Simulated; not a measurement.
# Simulated STM of Pt(110)-(1x2)-Se, hollow site, part 3 of 3

Wanted: filled- and empty-state images of Pt(110)-(1x2)-Se, hollow site.

Plane-wave DFT, PBEsol, built-in PAW (the session's first sound run).

So far, work function, upper face (eV): step 2 (relaxing the slab) 4.80; step 3 (images and spectra) 4.81.

## (4) Another functional: hamiltonian.xc = "rpbe"

This step: plane-wave DFT, RPBE, built-in PAW; Tersoff-Hamann images, but for the change named below.

The geometry is kept and the functional is RPBE; other changes against the main runs: but for the change named below files.

The input, input.yaml:

```yaml
crystal:
  lattice:
    - [7.84, 0.0, 0.0]
    - [0.0, 2.7718585823, 0.0]
    - [0.0, 0.0, 23.5700426489]
  atoms:
    - { symbol: Pt, position: [0.0, 0.0, 0.3606272643] }
    - { symbol: Pt, position: [0.5, 0.0, 0.3606272643] }
    - { symbol: Pt, position: [0.25, 0.5, 0.4194277218] }
    - { symbol: Pt, position: [0.75, 0.5, 0.4194277218] }
    - { symbol: Pt, position: [-0.0085782778, 0.0, 0.4781464602] }
    - { symbol: Pt, position: [0.5085782778, 0.0, 0.4781464602] }
    - { symbol: Pt, position: [0.25, 0.5, 0.5333087685] }
    - { symbol: Pt, position: [0.75, 0.5, 0.5457187714] }
    - { symbol: Pt, position: [0.002331252, 0.0, 0.5973663289] }
    - { symbol: Pt, position: [0.497668748, 0.0, 0.5973663289] }
    - { symbol: Se, position: [0.25, 0.5, 0.640851599] }
kpoints:
  mp_grid: { grid: [8, 22, 1] }
hamiltonian:
  xc: rpbe
scf:
  occupations: { method: fermi_dirac, width: 0.05 }
  convergence: { dr2_threshold: 1.0e-09 }
  n_extra_bands: 23
efield:
  axis: 3
  dipole_correction: true
  ramp_position: 0.97
  ramp_width: 0.06
output:
  band_densities: [{ e_range: [-0.4, 0] }, { e_range: [0, 0.4] }]
  write_potential: true
  write_density: true
  volumetric_format: npy
```

Started as:

```sh
$ dft run input.yaml --threads 4 --pin off --max-ram 6144MiB --backend cpu --events-out ev --progress --plain --runs-dir out
```

Numbers of over 12 decimals in the logs are rounded to 6 here.

The program printed:

```text
[...]
Crystal: 11 atoms, lattice volume = 512.209 Å³
Basis set: ecut = 420 eV, 10001 PW (Γ)
Bands: 121, of which v1, the nominal top of the filled ones, is band 98 counted from 1 (97 counted from 0)
Symmetry: 4 space group operations
[...]
k-points: 60 of 176
[...]
SCF iter   1: F=—  HF=-130839.480725 eV  |F-HF|=—  |Δ(HF+E_count)|=         —  Δρ=9.67e-3  dr2=5.11e0  ethr=1.77e-3  p=0.037 e·Å  D=1.30e-2 V/Å  ΔV_dip=-0.31 eV  dr2_dipole=1.69e0  V_vac-E_F(+/−)=4.61/4.91 eV  ⟨swp⟩=7.9  Hψ=30750  notcnv=0  defer=420
[...]
SCF iter  14: F=-130839.397225 eV  HF=-130839.397225 eV  |F-HF|=4.51e-10  |Δ(HF+E_count)|=  7.13e-10  Δρ=1.82e-7  dr2=4.72e-10  ethr=1.00e-12  p=0.068 e·Å  D=2.39e-2 V/Å  ΔV_dip=-0.56 eV  dr2_dipole=3.27e-11  V_vac-E_F(+/−)=4.58/5.14 eV  ⟨swp⟩=14.4  Hψ=25098  notcnv=0
SCF 1 converged in 14 iterations: F = -130839.397225 eV  dr2 = 4.72e-10
[...]
SCF converged after 14 iterations
Free energy (F): -130839.397225 eV
[...]
Internal energy: -130839.252333 eV  (E = F + TS)
E sigma→0 (E₀):  -130839.324779 eV
Entropy (-TS):   -0.144892 eV (-13.172 meV/atom)
Fermi energy:    4.093143 eV
Dipole field:    D = 0.023881 V/Å  (p = 0.067598 e·Å, saw-weighted, corrected)
Work function:   Φ+ = 4.5783 eV   Φ− = 5.1412 eV
[...]
--- Band table (eV; the first three rows and the last of 60) ---
  k-point 0: bands = [... 94 lower, 3.7047, 3.7540, 3.7725, 3.8296, 3.9020, 3.9998, 4.0488, 4.1146, ... 19 higher]
  k-point 1: bands = [... 94 lower, 3.6157, 3.6941, 3.7486, 3.8426, 3.9600, 3.9992, 4.0524, 4.1416, ... 19 higher]
  k-point 2: bands = [... 94 lower, 3.5225, 3.5667, 3.6384, 3.6922, 3.9593, 4.1172, 4.1394, 4.2872, ... 19 higher]
  k-point 59: bands = [... 94 lower, 4.2998, 4.3458, 4.4631, 4.8957, 4.9807, 6.1927, 6.2319, 6.2509, ... 19 higher]
--- Band densities, each state counted as filled ---
  window                                       electrons  max residual (eV)  cut levels
  e_range: [-0.4, 0]                            7.511364             4.7e-6           0
  e_range: [0, 0.4]                             5.352273             2.5e-5           0
```

Run time: 1.8 min. Hardware: 4 threads of AMD EPYC 9R14 (Zen 4), shared host; peak memory 4.1 GiB; 7.1 min of CPU time.

Numbers from this step:

* energy at zero smearing: -130839.3248 eV
* work function, upper face: 4.578 eV
* work function, lower face: 5.141 eV
* dipole along the normal: 0.06760 e·Å
* decay constant at -0.4 V: 1.237 Å⁻¹
* decay constant at +0.4 V: 1.205 Å⁻¹
* step between the vacuum levels: -0.5629 eV

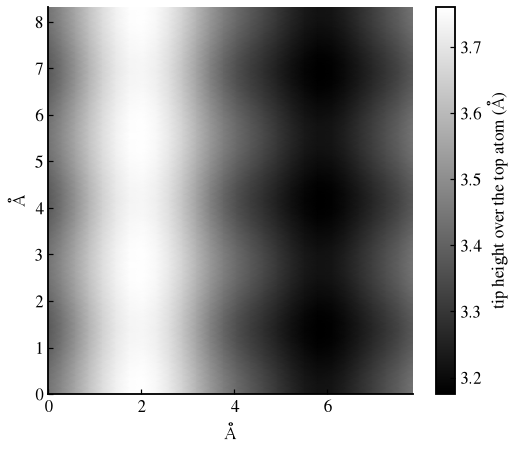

Tip height over the top atom over a1 and a2. Constant current at the density 8.044e-06 e/Å^3, sample bias -0.4 V. The cell is repeated, with its origin at the lower left corner.

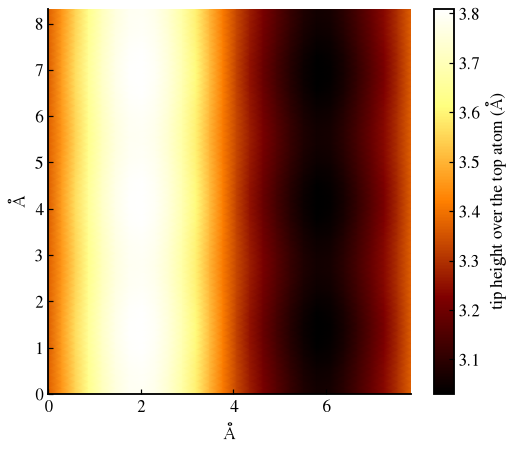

Tip height over the top atom over a1 and a2. Constant current at the density 9.587e-06 e/Å^3, sample bias +0.4 V. The cell is repeated, with its origin at the lower left corner.

The work function comes to 4.58 eV, -0.23 eV from the first level.

## (5) Another functional: hamiltonian.xc = "lda"

This step: plane-wave DFT, LDA, built-in PAW; Tersoff-Hamann images, but for the change named below.

The geometry is kept and the functional is LDA; other changes against the main runs: but for the change named below files.

input.yaml: that of step 4 with these lines changed.

```diff
@@ -20,3 +20,3 @@
 hamiltonian:
-  xc: rpbe
+  xc: lda
 scf:
```

The program printed:

```text
[...]
Crystal: 11 atoms, lattice volume = 512.209 Å³
Basis set: ecut = 420 eV, 10001 PW (Γ)
Bands: 121, of which v1, the nominal top of the filled ones, is band 98 counted from 1 (97 counted from 0)
Symmetry: 4 space group operations
[...]
k-points: 60 of 176
[...]
SCF iter   1: F=—  HF=-127827.804903 eV  |F-HF|=—  |Δ(HF+E_count)|=         —  Δρ=9.85e-3  dr2=4.84e0  ethr=1.77e-3  p=0.037 e·Å  D=1.30e-2 V/Å  ΔV_dip=-0.31 eV  dr2_dipole=1.59e0  V_vac-E_F(+/−)=4.98/5.28 eV  ⟨swp⟩=7.9  Hψ=31197  notcnv=0  defer=395
[...]
SCF iter  14: F=-127827.695071 eV  HF=-127827.695071 eV  |F-HF|=2.62e-10  |Δ(HF+E_count)|=  4.22e-10  Δρ=1.51e-7  dr2=2.94e-10  ethr=1.00e-12  p=0.079 e·Å  D=2.79e-2 V/Å  ΔV_dip=-0.66 eV  dr2_dipole=1.62e-11  V_vac-E_F(+/−)=5.04/5.70 eV  ⟨swp⟩=14.7  Hψ=24205  notcnv=0
SCF 1 converged in 14 iterations: F = -127827.695071 eV  dr2 = 2.94e-10
[...]
SCF converged after 14 iterations
Free energy (F): -127827.695071 eV
[...]
Internal energy: -127827.548076 eV  (E = F + TS)
E sigma→0 (E₀):  -127827.621573 eV
Entropy (-TS):   -0.146995 eV (-13.363 meV/atom)
Fermi energy:    3.601357 eV
Dipole field:    D = 0.027878 V/Å  (p = 0.078913 e·Å, saw-weighted, corrected)
Work function:   Φ+ = 5.0400 eV   Φ− = 5.6971 eV
[...]
--- Band table (eV; the first three rows and the last of 60) ---
  k-point 0: bands = [... 94 lower, 3.2129, 3.2756, 3.2951, 3.3392, 3.4357, 3.4945, 3.5553, 3.6365, ... 19 higher]
  k-point 1: bands = [... 94 lower, 3.1267, 3.2173, 3.2598, 3.3702, 3.4725, 3.5123, 3.5480, 3.6467, ... 19 higher]
  k-point 2: bands = [... 94 lower, 3.0364, 3.0865, 3.1604, 3.2217, 3.4679, 3.6163, 3.6453, 3.7912, ... 19 higher]
  k-point 59: bands = [... 94 lower, 3.8068, 3.8540, 3.9773, 4.4050, 4.4842, 5.6729, 5.7134, 5.7301, ... 19 higher]
--- Band densities, each state counted as filled ---
  window                                       electrons  max residual (eV)  cut levels
  e_range: [-0.4, 0]                            7.556818             4.4e-6           0
  e_range: [0, 0.4]                             5.420455             1.4e-5           0
```

Elapsed: 1.9 min, on 4 threads; peak memory 4.1 GiB.

Numbers from this step:

```
energy at zero smearing        : -127827.6216 eV
work function, upper face      : 5.040 eV
work function, lower face      : 5.697 eV
dipole along the normal        : 0.07891 e·Å
decay constant at -0.4 V       : 1.301 Å⁻¹
decay constant at +0.4 V       : 1.272 Å⁻¹
step between the vacuum levels : -0.6571 eV
```

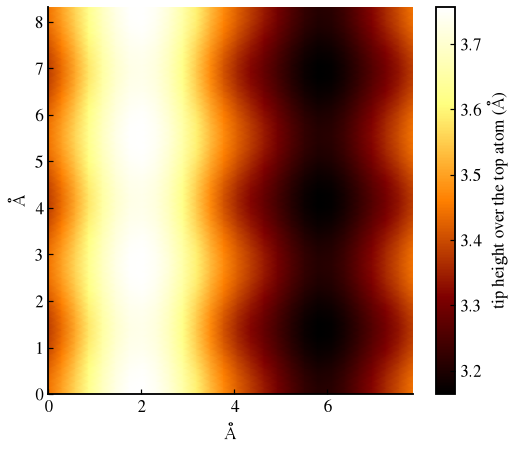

Tip height over the top atom over a1 and a2. Constant current at the density 6.215e-06 e/Å^3, sample bias -0.4 V. The cell is repeated, with its origin at the lower left corner.

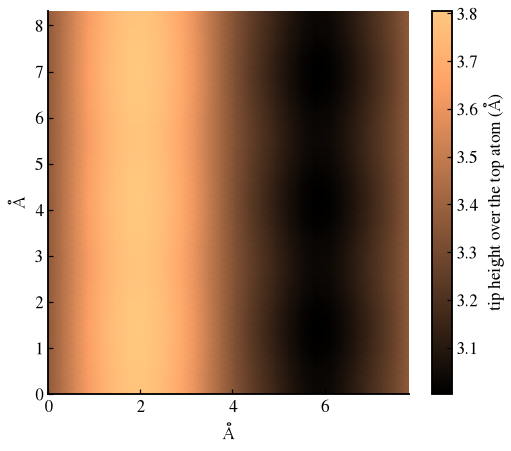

Tip height over the top atom over a1 and a2. Constant current at the density 7.128e-06 e/Å^3, sample bias +0.4 V. The cell is repeated, with its origin at the lower left corner.

The work function comes to 5.04 eV, +0.23 eV from the first level.

## (6) A changed input

This step: plane-wave DFT, PBEsol, built-in PAW; Tersoff-Hamann images.

A run with a changed input: it repeats the earlier run that gave the images with kpoints.mp_grid.grid from [8, 22, 1] to [2, 6, 1]; its output block differs too.

input.yaml: that of step 5 with these lines changed.

```diff
@@ -18,5 +18,5 @@
 kpoints:
-  mp_grid: { grid: [8, 22, 1] }
+  mp_grid: { grid: [2, 6, 1] }
 hamiltonian:
-  xc: lda
+  xc: pbesol
 scf:
```

The program printed:

```text
[...]
Crystal: 11 atoms, lattice volume = 512.209 Å³
Basis set: ecut = 420 eV, 10001 PW (Γ)
Bands: 121, of which v1, the nominal top of the filled ones, is band 98 counted from 1 (97 counted from 0)
Symmetry: 4 space group operations
[...]
k-points: 8 of 12
[...]
SCF iter   1: F=—  HF=-129257.787241 eV  |F-HF|=—  |Δ(HF+E_count)|=         —  Δρ=1.01e-2  dr2=4.53e0  ethr=1.77e-3  p=0.037 e·Å  D=1.30e-2 V/Å  ΔV_dip=-0.31 eV  dr2_dipole=1.47e0  V_vac-E_F(+/−)=4.76/5.07 eV  ⟨swp⟩=7.9  Hψ=4128  notcnv=0  defer=41
[...]
SCF iter  13: F=-129257.680389 eV  HF=-129257.680389 eV  |F-HF|=8.73e-11  |Δ(HF+E_count)|=   3.41e-9  Δρ=2.86e-7  dr2=8.46e-10  ethr=1.00e-12  p=0.073 e·Å  D=2.57e-2 V/Å  ΔV_dip=-0.61 eV  dr2_dipole=8.72e-13  V_vac-E_F(+/−)=4.77/5.38 eV  ⟨swp⟩=14.4  Hψ=4388  notcnv=0
SCF 1 converged in 13 iterations: F = -129257.680389 eV  dr2 = 8.46e-10
[...]
SCF converged after 13 iterations
Free energy (F): -129257.680389 eV
[...]
Internal energy: -129257.555463 eV  (E = F + TS)
E sigma→0 (E₀):  -129257.617926 eV
Entropy (-TS):   -0.124926 eV (-11.357 meV/atom)
Fermi energy:    3.863946 eV
Dipole field:    D = 0.025713 V/Å  (p = 0.072784 e·Å, saw-weighted, corrected)
Work function:   Φ+ = 4.7709 eV   Φ− = 5.3769 eV
[...]
--- Band table (eV; the first three rows and the last of 8) ---
  k-point 0: bands = [... 94 lower, 3.4630, 3.5256, 3.5688, 3.6288, 3.6802, 3.7540, 3.8070, 3.8918, ... 19 higher]
  k-point 1: bands = [... 94 lower, 3.1886, 3.2458, 3.3964, 3.4054, 3.6706, 4.0163, 4.1571, 4.2589, ... 19 higher]
  k-point 2: bands = [... 94 lower, 3.4728, 3.4891, 3.5436, 3.6189, 4.0268, 4.1554, 4.4122, 4.7205, ... 19 higher]
  k-point 7: bands = [... 94 lower, 4.0694, 4.1142, 4.2560, 4.7207, 4.7316, 5.9331, 5.9593, 5.9780, ... 19 higher]
--- Band densities, each state counted as filled ---
  window                                       electrons  max residual (eV)  cut levels
  e_range: [-0.4, 0]                            7.166667             2.5e-6           0
  e_range: [0, 0.4]                             5.833333             9.9e-6           0
```

It took 13 s on 4 threads; peak memory 1.6 GiB.

| quantity | this run | earlier run | difference |
| --- | --- | --- | --- |
| work function, upper face (eV) | 4.771 | 4.810 | -0.039 |
| work function, lower face (eV) | 5.377 | 5.422 | -0.045 |
| dipole along the normal (e·Å) | 0.07278 | 0.07357 | -7.9e-4 |
| decay constant at -0.4 V (Å⁻¹) | 1.298 | 1.273 | 0.026 |
| corrugation at -0.4 V, setpoint from 3.5 Å (Å) | 0.7495 | 0.6002 | 0.15 |
| decay constant at +0.4 V (Å⁻¹) | 1.304 | 1.242 | 0.061 |
| corrugation at +0.4 V, setpoint from 3.5 Å (Å) | 0.4601 | 0.8011 | -0.34 |

What moves beyond 0.01 in its unit (for the dipole 0.5 % and 5e-5 e·Å, for corrugations under 0.1 Å a tenth of their size): corrugation at +0.4 V, setpoint from 3.5 Å (-0.341 Å), corrugation at -0.4 V, setpoint from 3.5 Å (+0.149 Å), decay constant at +0.4 V (+0.0614 Å⁻¹), work function, lower face (-0.0453 eV) and work function, upper face (-0.0387 eV), among others.

The change shows in the results, which are not taken further.

## (7) The same run with other settings

Another changed input: it repeats the earlier run that gave the images with basis.xc_grid to 1 and kpoints.mp_grid.shift to [0.5, 0.5, 0.0]; its output block differs too.

input.yaml: that of step 6 with these lines changed.

```diff
@@ -18,3 +18,3 @@
 kpoints:
-  mp_grid: { grid: [2, 6, 1] }
+  mp_grid: { grid: [8, 22, 1], shift: [0.5, 0.5, 0.0] }
 hamiltonian:
@@ -35 +35,3 @@
   volumetric_format: npy
+basis:
+  xc_grid: 1
```

The program printed:

```text
[...]
Crystal: 11 atoms, lattice volume = 512.209 Å³
Basis set: ecut = 420 eV, 10001 PW (Γ)
Bands: 121, of which v1, the nominal top of the filled ones, is band 98 counted from 1 (97 counted from 0)
Symmetry: 4 space group operations
[...]
k-points: 44 of 176
[...]
SCF iter   1: F=—  HF=-129257.659436 eV  |F-HF|=—  |Δ(HF+E_count)|=         —  Δρ=9.81e-3  dr2=4.82e0  ethr=1.77e-3  p=0.037 e·Å  D=1.30e-2 V/Å  ΔV_dip=-0.31 eV  dr2_dipole=1.57e0  V_vac-E_F(+/−)=4.76/5.07 eV  ⟨swp⟩=7.8  Hψ=22789  notcnv=0  defer=274
[...]
SCF iter  13: F=-129257.553873 eV  HF=-129257.553873 eV  |F-HF|=9.02e-10  |Δ(HF+E_count)|=  6.98e-10  Δρ=2.42e-7  dr2=8.56e-10  ethr=1.00e-12  p=0.074 e·Å  D=2.61e-2 V/Å  ΔV_dip=-0.61 eV  dr2_dipole=2.88e-11  V_vac-E_F(+/−)=4.81/5.42 eV  ⟨swp⟩=15.4  Hψ=20302  notcnv=0
SCF 1 converged in 13 iterations: F = -129257.553873 eV  dr2 = 8.56e-10
[...]
SCF converged after 13 iterations
Free energy (F): -129257.553873 eV
[...]
Internal energy: -129257.407064 eV  (E = F + TS)
E sigma→0 (E₀):  -129257.480469 eV
Entropy (-TS):   -0.146809 eV (-13.346 meV/atom)
Fermi energy:    3.836422 eV
Dipole field:    D = 0.026055 V/Å  (p = 0.073752 e·Å, saw-weighted, corrected)
Work function:   Φ+ = 4.8068 eV   Φ− = 5.4209 eV
[...]
--- Band table (eV; the first three rows and the last of 44) ---
  k-point 0: bands = [... 94 lower, 3.3818, 3.4549, 3.5583, 3.6036, 3.6725, 3.7461, 3.7608, 3.8588, ... 19 higher]
  k-point 1: bands = [... 94 lower, 3.3319, 3.3478, 3.4701, 3.5331, 3.7071, 3.7950, 3.8225, 3.9907, ... 19 higher]
  k-point 2: bands = [... 94 lower, 3.1948, 3.2974, 3.3741, 3.4111, 3.6599, 3.8940, 3.9360, 4.0398, ... 19 higher]
  k-point 43: bands = [... 94 lower, 4.0253, 4.0651, 4.1866, 4.5942, 4.6692, 5.5014, 5.5732, 6.2765, ... 19 higher]
--- Band densities, each state counted as filled ---
  window                                       electrons  max residual (eV)  cut levels
  e_range: [-0.4, 0]                            7.181818             3.9e-6           0
  e_range: [0, 0.4]                             5.454545             2.1e-5           0
```

It took 83 s on 4 threads; peak memory 3.3 GiB.

Numbers from this step:

- energy at zero smearing: -129257.4805 eV
- work function, upper face: 4.807 eV
- work function, lower face: 5.421 eV
- dipole along the normal: 0.07375 e·Å
- decay constant at -0.4 V: 1.275 Å⁻¹
- decay constant at +0.4 V: 1.245 Å⁻¹
- step between the vacuum levels: -0.6141 eV

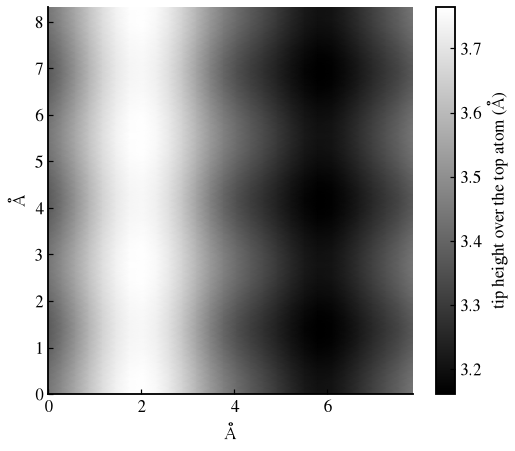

Tip height over the top atom over a1 and a2. Constant current at the density 6.240e-06 e/Å^3, sample bias -0.4 V. The cell is repeated, with its origin at the lower left corner.

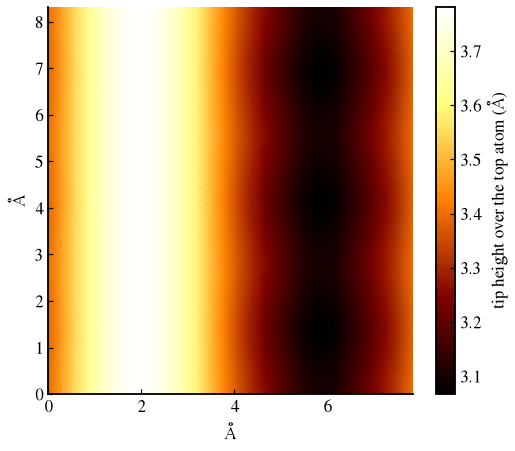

Tip height over the top atom over a1 and a2. Constant current at the density 6.216e-06 e/Å^3, sample bias +0.4 V. The cell is repeated, with its origin at the lower left corner.

```
                                      quantity  this run  earlier run  difference
                work function, upper face (eV)     4.807        4.810     -0.0028
                work function, lower face (eV)     5.421        5.422     -0.0013
                 dipole along the normal (e·Å)   0.07375      0.07357      1.8e-4
                decay constant at -0.4 V (Å⁻¹)     1.275        1.273      0.0019
corrugation at -0.4 V, setpoint from 3.5 Å (Å)    0.6045       0.6002      0.0043
                decay constant at +0.4 V (Å⁻¹)     1.245        1.242      0.0028
corrugation at +0.4 V, setpoint from 3.5 Å (Å)    0.7137       0.8011      -0.087
```

What moves beyond 0.01 in its unit (for the dipole 0.5 % and 5e-5 e·Å, for corrugations under 0.1 Å a tenth of their size): corrugation at +0.4 V, setpoint from 3.5 Å (-0.0874 Å).

## (8) Results

| Item | Value |
| --- | --- |
| work function | 4.81 eV |
| filled states, sample bias -0.05 V, setpoint the mean density at 3.5 Å | corrugation 0.43 Å, highest over Se |
| filled states, sample bias -0.4 V, setpoint the mean density at 3.5 Å | corrugation 0.60 Å, highest 1.4 Å off the nearest upper atom (Se) |
| filled states, sample bias -1.2 V, setpoint the mean density at 3.5 Å | corrugation 0.75 Å, highest over Se |
| empty states, sample bias +0.05 V, setpoint the mean density at 3.5 Å | corrugation 0.56 Å, highest over Se |
| empty states, sample bias +0.4 V, setpoint the mean density at 3.5 Å | corrugation 0.80 Å, highest over Se |
| empty states, sample bias +1.2 V, setpoint the mean density at 3.5 Å | corrugation 1.1 Å, highest over Se |

What this shows: The bright spots lie over Se or, by bias and height, over a site between the upper atoms in the filled states and over Se in the empty states, with corrugations from 0.43 to 1.1 Å. Between 3 and 5 Å the density falls as exp(−2κz) with κ from 1.18 to 1.28 Å⁻¹, so the current drops by a factor of 11 to 13 per ångström. Windows of 0.1 eV or less hold few states of the mesh, so their images are sensitive to sampling. The Tersoff-Hamann model takes an s-wave tip and leaves out forces between tip and sample. The in-plane cell was held at the value typed in, not relaxed. Spin-orbit coupling is left out, which matters for the bands of elements this heavy.

[Logs are printed without paths, hosts, clocks, repeated set-up lines and the standing remarks that a program may print on its own settings, such as how far it seeks lower states.]

[Hosts, paths, dates, database ids (printed as entryN), source tags and the programs' standing remarks are cut or masked in the printed files.]
